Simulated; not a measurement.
**As3I2: one candidate structure**

Where does As3I2 go from the start given, anti-A-type sesquioxide type (P-3m1, No. 164)?

Program: an electronic-structure code. Level of theory: DFT PBE, scalar-relativistic, plane waves, PAW. These are calculated values, not measurements.

**1. The system as given**

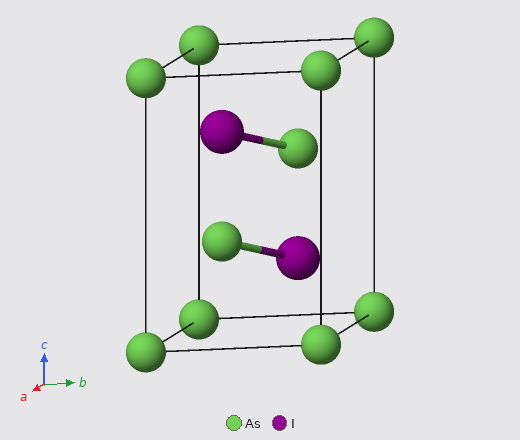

The starting structure, seen slightly off an axis (arsenic green, iodine purple). Atoms on the faces are drawn again on the opposite ones.

Coordinates:

```
As I
1.0
     4.74700    0.00000    0.00000
    -2.37350    4.11102    0.00000
     0.00000    0.00000    7.38556
As I
3 2
Cartesian
  0.0000 0.0000 0.0000
  0.0000 2.7407 4.7637
  2.3735 1.3703 2.6219
  0.0000 2.7407 1.8095
  2.3735 1.3703 5.5761
```

**2. Probe: one point at the start**

The input, input.yaml:

```yaml
crystal:
  lattice:
    - [4.7469978162, 0.0, 0.0]
    - [-2.3734989081, 4.1110207006, 0.0]
    - [0.0, 0.0, 7.3855575161]
  atoms:
    - { symbol: As, position: [0.0, 0.0, 0.0] }
    - { symbol: As, position: [0.3333333333, 0.6666666667, 0.645] }
    - { symbol: As, position: [0.6666666667, 0.3333333333, 0.355] }
    - { symbol: I, position: [0.3333333333, 0.6666666667, 0.245] }
    - { symbol: I, position: [0.6666666667, 0.3333333333, 0.755] }
basis:
  ecutwfc: 420
kpoints:
  mp_grid: { grid: [6, 6, 4] }
hamiltonian:
  xc: pbe
scf:
  occupations: { method: gaussian, width: 0.1 }
  lower_state_search: "off"
output:
  forces: true
  stress: true
  eigenvalues: true
```

On the command line:

```
$ dft run input.yaml --threads 1 --pin off --max-ram 2560MiB --backend cpu --events-out ev --progress --plain --runs-dir out
```

What it wrote, shortened:

```text
[...]
SCF converged after 7 iterations
Free energy (F): -29588.855571 eV
[...]
E sigma→0 (E₀):  -29588.841214 eV
Entropy (-TS):   -0.028715 eV (-5.743 meV/atom)
Fermi energy:    8.731139 eV
[...]
--- Forces (eV/Å), atoms counted from 1 ---
  atom   1  As    -0.00000000    -0.00000000     0.00000000
  atom   2  As     0.00000000     0.00000000     0.45252649
  atom   3  As    -0.00000000    -0.00000000    -0.45252649
  atom   4  I     -0.00000000     0.00000000    -1.27037405
  atom   5  I      0.00000000    -0.00000000     1.27037405
[...]
--- Stress (GPa, compression-positive) ---
        2.089130       0.000000       0.000000
       -0.000000       2.089130      -0.000000
        0.000000       0.000000       2.444075
  P = ⅓ Tr σ = 2.2074 GPa (22.074 kbar)
--- Band table (eV; the first three rows and the last of 24) ---
[...]
```

Run time: 7.6 s. Hardware: 1 thread of Arm Neoverse V2, shared host; peak memory 0.44 GiB.

From the probe: pressure 2.2 GPa, largest force 1.27 eV/Å, gap on this mesh none (metal). With stress or forces this large, a rough relaxation on a coarse mesh goes ahead of the careful one.

[end of part 1 of 3]
